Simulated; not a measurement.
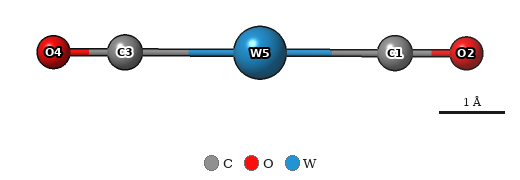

Figure 1. The structure as given in the input (ball-and-stick view, seen on its broad side; atoms are numbered from 1 in the order of the input). Sticks mark near contacts.

**C₂O₂W (charge +2): geometry relaxation**

C₂O₂W, charge +2, multiplicity 3, computed with UKS PBE-D4/def2-SVP.

The geometry comes from this level: GFN2-xTB. Figures and captions count atoms from 1; the log counts them from 0 in places.

## The input
```yaml
crystal:
  periodic: [false, false, false]
  atoms:
    - { symbol: C, position_ang: [0.0, 0.0, -2.08985] }
    - { symbol: O, position_ang: [0.0, 0.0, -3.19616] }
    - { symbol: C, position_ang: [0.0, 0.0, 2.08985] }
    - { symbol: O, position_ang: [0.0, 0.0, 3.19616] }
    - { symbol: W, position_ang: [0.0, 0.0, 0.0] }
magnetization:
  spin_polarized: true
  initial_magnetization: 2
total_charge: 2
basis:
  gaussian: { orbitals: def2-SVP }
hamiltonian:
  xc: pbe
  dispersion: d4
relax:
  f_tol: 0.03
  max_steps: 200
```

Run on 4 threads of Intel Xeon @ 2.50GHz (Skylake/Cascade Lake), 32 GiB of memory available, shared host.

Command:
```bash
dft run input.yaml --threads 4 --pin off --max-ram 10240MiB --backend cpu --events-out ev --progress --plain --runs-dir out
```

## What the program printed
```
The last accepted step is kept in [file] (removed where the run ends without a failure and the disk answers)
Engine: dft, x86_64-unknown-linux-gnu
Functional definition: PBE
  parameter kappa = 0.804
  parameter beta = 0.06672455060314922
  exchange = pbe_x(kappa = kappa, mu = beta*pi^2/3)
  correlation = pbe_c(beta = beta)
909 factors; their error is unknown
mean field evaluation 1: about -7895.3816 eV, gradient 1.1e2 eV
mean field evaluation 2: about -7064.2646 eV, gradient 2.9e2 eV
mean field evaluation 4: about -7948.8506 eV, gradient 4.5e1 eV
mean field evaluation 8: about -7957.4737 eV, gradient 5.1e0 eV
mean field evaluation 16: about -7957.6074 eV, gradient 9.5e-1 eV
mean field evaluation 32: about -7957.7777 eV, gradient 1.5e-5 eV
mean field evaluation 64: about -7956.7131 eV, gradient 1.1e-3 eV
mean field evaluation 96: about -7957.4859 eV, gradient 8.1e-2 eV
mean field evaluation 128: about -7957.3983 eV, gradient 4.9e-2 eV
mean field evaluation 160: about -7957.1029 eV, gradient 7.3e0 eV
mean field evaluation 192: about -7957.3234 eV, gradient 3.3e0 eV
mean field evaluation 224: about -7957.4859 eV, gradient 3.5e-2 eV
mean field -7957.77772877 eV, -292.4429375567 hartree, gradient 6.6e-6 eV, S^2 2.766001; 0 other end points of the search recorded, 0 dependent functions left out
the calculation of the forces begins
reference -7957.77776215 eV, -292.4429387834 hartree; 21, 19 occupied and 67, 69 virtual orbitals, 909 factors
WARN: the results are in doubt because the forces break the atoms' symmetry
relax step   1: F+E_penalty+E_count = -7957.86318318 eV  Δ(F+E_penalty+E_count) = +0.000e0 eV  max|allowed force component| = 3.871e0 eV/Å  Δτ_max = 0.0000 Å  (679 SCF iters, accepted)
these checks for a lower state are left out or cut short: starts, cluster_reference, orbital_swaps, neighbouring_geometries, increment
909 factors; their error is unknown
mean field -7958.05530097 eV, -292.4531381471 hartree, gradient 2.3e-10 eV, S^2 2.842907; 0 other end points of the search recorded, 0 dependent functions left out
the calculation of the forces begins
reference -7958.05533427 eV, -292.4531393709 hartree; 21, 19 occupied and 67, 69 virtual orbitals, 909 factors
relax step   2: F+E_penalty+E_count = -7958.13813659 eV  Δ(F+E_penalty+E_count) = -2.750e-1 eV  max|allowed force component| = 5.166e-1 eV/Å  Δτ_max = 0.1489 Å  (213 SCF iters, accepted)
these checks for a lower state are left out or cut short: starts, cluster_reference, orbital_swaps, neighbouring_geometries, increment
909 factors; their error is unknown
mean field evaluation 256: about -7958.0574 eV, gradient 4.9e-4 eV
mean field -7958.05743431 eV, -292.4532165460 hartree, gradient 9.1e-6 eV, S^2 2.841523; 0 other end points of the search recorded, 0 dependent functions left out
the calculation of the forces begins
reference -7958.05746761 eV, -292.4532177695 hartree; 21, 19 occupied and 67, 69 virtual orbitals, 909 factors
relax step   3: F+E_penalty+E_count = -7958.14037568 eV  Δ(F+E_penalty+E_count) = -2.239e-3 eV  max|allowed force component| = 6.976e-2 eV/Å  Δτ_max = 0.0073 Å  (73 SCF iters, accepted)
these checks for a lower state are left out or cut short: starts, cluster_reference, orbital_swaps, neighbouring_geometries, increment
909 factors; their error is unknown
mean field -7958.05748091 eV, -292.4532182584 hartree, gradient 2.8e-6 eV, S^2 2.842019; 0 other end points of the search recorded, 0 dependent functions left out
the calculation of the forces begins
reference -7958.05751420 eV, -292.4532194818 hartree; 21, 19 occupied and 67, 69 virtual orbitals, 909 factors
relax step   4: F+E_penalty+E_count = -7958.14041429 eV  Δ(F+E_penalty+E_count) = -3.862e-5 eV  max|allowed force component| = 1.484e-3 eV/Å  Δτ_max = 0.0007 Å  (69 SCF iters, accepted)
909 factors; their error is unknown
mean field evaluation 288: about -7957.1119 eV, gradient 9.5e0 eV
mean field evaluation 320: about -7928.7247 eV, gradient 5.9e1 eV
mean field evaluation 352: about -7957.9937 eV, gradient 6.4e-5 eV
mean field evaluation 384: about -7958.0602 eV, gradient 9.1e-7 eV
mean field evaluation 416: about -7958.0517 eV, gradient 8.7e-1 eV
mean field evaluation 448: about -7957.9936 eV, gradient 2.2e-2 eV
mean field evaluation 480: about -7957.9884 eV, gradient 4.5e-1 eV
mean field evaluation 512: about -7958.0602 eV, gradient 1.2e-3 eV
mean field evaluation 544: about -7958.0033 eV, gradient 2.9e-1 eV
mean field evaluation 576: about -7958.0575 eV, gradient 1.1e-3 eV
mean field evaluation 608: about -7958.0572 eV, gradient 2.9e-1 eV
mean field evaluation 640: about -7958.0639 eV, gradient 4.4e-2 eV
mean field evaluation 672: about -7958.0575 eV, gradient 3.0e-4 eV
mean field -7958.06016324 eV, -292.4533168321 hartree, gradient 5.9e-10 eV, S^2 2.882378; 12 other end points of the search recorded, 0 dependent functions left out
the calculation of the forces begins
reference -7958.06019923 eV, -292.4533181549 hartree; 21, 19 occupied and 67, 69 virtual orbitals, 909 factors
relax step   5: F+E_penalty+E_count = -7958.14309662 eV  Δ(F+E_penalty+E_count) = -2.682e-3 eV  max|allowed force component| = 1.997e-1 eV/Å  Δτ_max = 0.0000 Å  (2180 SCF iters, accepted)
these checks for a lower state are left out or cut short: starts, cluster_reference, orbital_swaps, neighbouring_geometries, increment
909 factors; their error is unknown
mean field evaluation 704: about -7958.1043 eV, gradient 8.1e-3 eV
mean field -7958.06103373 eV, -292.4533488220 hartree, gradient 2.4e-10 eV, S^2 2.886965; 1 other end points of the search recorded, 0 dependent functions left out
the calculation of the forces begins
reference -7958.06106971 eV, -292.4533501442 hartree; 21, 19 occupied and 67, 69 virtual orbitals, 909 factors
relax step   6: F+E_penalty+E_count = -7958.14381242 eV  Δ(F+E_penalty+E_count) = -7.158e-4 eV  max|allowed force component| = 1.906e-2 eV/Å  Δτ_max = 0.0088 Å  (436 SCF iters, accepted)
909 factors; their error is unknown
mean field evaluation 736: about -6974.2418 eV, gradient 2.9e2 eV
mean field evaluation 768: about -7958.0555 eV, gradient 4.7e-1 eV
mean field evaluation 800: about -7957.3641 eV, gradient 1.3e0 eV
mean field evaluation 832: about -7958.0610 eV, gradient 2.5e-6 eV
mean field evaluation 864: about -7957.9933 eV, gradient 3.9e-5 eV
mean field evaluation 896: about -7957.9926 eV, gradient 5.2e-2 eV
mean field evaluation 928: about -7958.0568 eV, gradient 8.1e-5 eV
mean field evaluation 960: about -7958.0629 eV, gradient 2.0e-1 eV
mean field evaluation 992: about -7958.0610 eV, gradient 5.1e-5 eV
mean field evaluation 1024: about -7956.8781 eV, gradient 5.0e0 eV
mean field evaluation 1056: about -7958.0069 eV, gradient 4.0e-1 eV
mean field evaluation 1088: about -7958.0019 eV, gradient 1.6e-1 eV
mean field evaluation 1120: about -7958.0610 eV, gradient 5.5e-9 eV
```

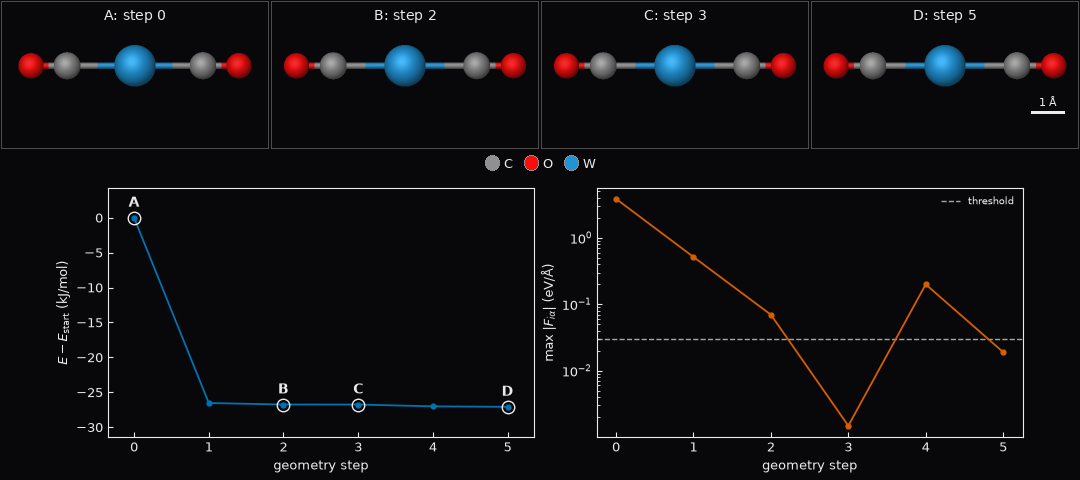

Figure 2. Frames of the relaxation (ball-and-stick view, seen on its broad side) above the curves, on which the letters mark them (the first geometry is step 0 here and step 1 in the log).

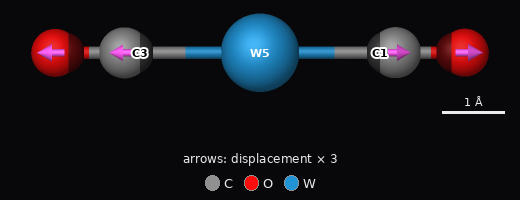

Figure 3. Start (faint) and end (solid) with the displacements as pink arrows, magnified 3 times (ball-and-stick view, seen on its broad side). The two geometries are laid on each other by the best rigid fit. The largest moves after the best rigid fit, 0.15 Å, are those of O2 and O4. Largest moves by element: O 0.15 Å, C 0.12 Å. W stays in place. Among the contacts that change: C1–W5 2.090 → 2.215 Å, C1–O2 1.106 → 1.131 Å. The energy falls by 27.1 kJ/mol in 5 geometry steps. Largest force component: 3.9 eV/Å at the start, 0.019 eV/Å at the end. (Atoms are counted from 1 in the order of the input.)

```
mean field -7958.06103373 eV, -292.4533488220 hartree, gradient 2.8e-10 eV, S^2 2.886965; 22 other end points of the search recorded, 0 dependent functions left out
the calculation of the forces begins
reference -7958.06106971 eV, -292.4533501442 hartree; 21, 19 occupied and 67, 69 virtual orbitals, 909 factors
Total energy: -7958.14384840 eV, -292.4563922050 hartree
Atom 0 at     0.000556     0.000370    -2.214730 Å, force     0.000272    -0.000132    -0.008095 eV/Å
Atom 1 at    -0.000366    -0.000243    -3.345697 Å, force    -0.000177     0.000090     0.019064 eV/Å
Atom 2 at    -0.000556    -0.000370     2.214730 Å, force    -0.000272     0.000132     0.008095 eV/Å
Atom 3 at     0.000366     0.000243     3.345697 Å, force     0.000177    -0.000090    -0.019064 eV/Å
Atom 4 at     0.000000    -0.000000     0.000000 Å, force     0.000000     0.000000     0.000000 eV/Å
Dipole moment:     0.000000     0.000000    -0.000000 e Å
```

## Trajectory as extended XYZ (Å, eV, eV/Å), 6 frames, from step=1 to step=6
```
5
Properties=species:S:1:pos:R:3:forces:R:3 step=1 energy=-7957.86318
C     0.0000    0.0000   -2.0899    0.0093   0.0062   2.1589
O     0.0000    0.0000   -3.1962   -0.0061  -0.0041  -3.8705
C     0.0000    0.0000    2.0899   -0.0093  -0.0062  -2.1589
O     0.0000    0.0000    3.1962    0.0061   0.0041   3.8705
W     0.0000    0.0000    0.0000    0.0000   0.0000   0.0000
5
Properties=species:S:1:pos:R:3:forces:R:3 step=2 energy=-7958.13814
C     0.0008    0.0005   -2.2089   -0.0018  -0.0012  -0.4760
O    -0.0005   -0.0004   -3.3450    0.0014   0.0009   0.5166
C    -0.0008   -0.0005    2.2089    0.0018   0.0012   0.4760
O     0.0005    0.0004    3.3450   -0.0014  -0.0009  -0.5166
W     0.0000    0.0000    0.0000    0.0000   0.0000   0.0000
5
Properties=species:S:1:pos:R:3:forces:R:3 step=3 energy=-7958.14038
C     0.0006    0.0004   -2.2053   -0.0005  -0.0003  -0.0698
O    -0.0004   -0.0003   -3.3378    0.0003   0.0002   0.0628
C    -0.0006   -0.0004    2.2053    0.0005   0.0003   0.0698
O     0.0004    0.0003    3.3378   -0.0003  -0.0002  -0.0628
W     0.0000    0.0000    0.0000    0.0000   0.0000   0.0000
5
Properties=species:S:1:pos:R:3:forces:R:3 step=4 energy=-7958.14041
C     0.0006    0.0004   -2.2060   -0.0002  -0.0001  -0.0015
O    -0.0004   -0.0002   -3.3380    0.0001   0.0001   0.0004
C    -0.0006   -0.0004    2.2060    0.0002   0.0001   0.0015
O     0.0004    0.0002    3.3380   -0.0001  -0.0001  -0.0004
W     0.0000    0.0000    0.0000    0.0000   0.0000   0.0000
5
Properties=species:S:1:pos:R:3:forces:R:3 step=5 energy=-7958.14310
C     0.0006    0.0004   -2.2060    0.0000  -0.0003  -0.1997
O    -0.0004   -0.0002   -3.3380    0.0000   0.0002   0.1230
C    -0.0006   -0.0004    2.2060    0.0000   0.0003   0.1997
O     0.0004    0.0002    3.3380    0.0000  -0.0002  -0.1230
W     0.0000    0.0000    0.0000    0.0000   0.0000   0.0000
5
Properties=species:S:1:pos:R:3:forces:R:3 step=6 energy=-7958.14381
C     0.0006    0.0004   -2.2147    0.0003  -0.0001  -0.0081
O    -0.0004   -0.0002   -3.3457   -0.0002   0.0001   0.0191
C    -0.0006   -0.0004    2.2147   -0.0003   0.0001   0.0081
O     0.0004    0.0002    3.3457    0.0002  -0.0001  -0.0191
W     0.0000    0.0000    0.0000    0.0000   0.0000   0.0000
```

## Results in brief

- outcome: converged
- total energy: −7958.1438 eV
- mean-field energy: −7958.0611 eV
- ⟨S²⟩: 2.887
- SCF solution under orbital rotations: stable
- largest force (length of the vector) at the end: 0.019 eV/Å
- wall time: 3.8 min (CPU time 15 min)
- peak memory: 0.25 GiB

⟨S²⟩ is 2.89 against 2.00 for a pure state: the solution is spin-contaminated.
